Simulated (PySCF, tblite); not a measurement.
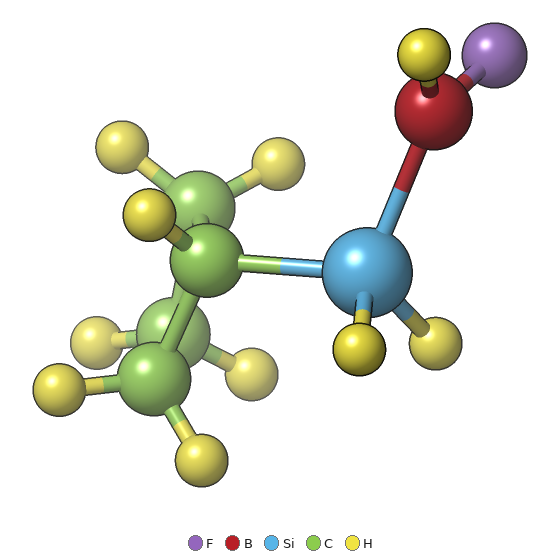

The molecule: C₄H₁₀BFSi, SMILES FB[SiH2]C1CCC1.

Vertical TDDFT excitations, PBE0/def2-SVPD, PySCF, at a GFN2-xTB geometry (a minimum by its frequencies), gas phase.

Q: Predict the low-lying singlet excitations and the spectrum.

A: The lowest singlet lies at 4.52 eV (275 nm, f = 0.026); the brightest of the first 8 is S2 at 5.35 eV (232 nm), f = 0.072, mainly HOMO−1 → LUMO (73 %). No singlet lies below 3.1 eV (beyond 400 nm), so at this level no vertical transition falls in the visible.


| state | E (eV) | λ (nm) | f | main character |
| --- | --- | --- | --- | --- |
| S1 | 4.52 | 275 | 0.026 | HOMO → LUMO (74 %) |
| S2 | 5.35 | 232 | 0.072 | HOMO−1 → LUMO (73 %) |
| S3 | 5.76 | 215 | 0.002 | HOMO−2 → LUMO (96 %) |
| S4 | 6.03 | 205 | 0.008 | HOMO−3 → LUMO (94 %) |
| S5 | 6.48 | 191 | 0.012 | HOMO−4 → LUMO (96 %) |
| S6 | 7.16 | 173 | 0.011 | HOMO → LUMO+1 (90 %) |
| S7 | 7.41 | 167 | 0.004 | HOMO−5 → LUMO (65 %) |
| S8 | 7.43 | 167 | 0.004 | HOMO → LUMO+2 (65 %) |

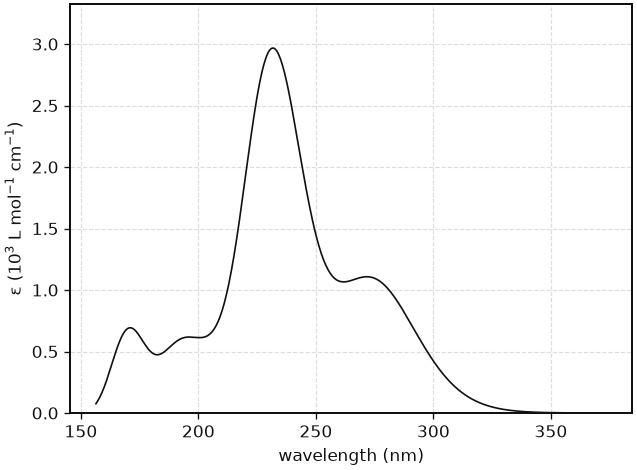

The lowest 8 singlet states are shown; each is broadened by a Gaussian of 1/e half-width 0.40 eV.

Known limits of this run: the tight-binding geometry is rougher than a DFT one and adds to the error; one conformer of a flexible molecule; core orbitals are frozen in the response.

Wall time with 17 atoms in the input: TDDFT PBE0/def2-SVPD in PySCF, 50 s, on one thread of Arm Neoverse V1. Time covers all that its run computed. The hosts were shared with other jobs.
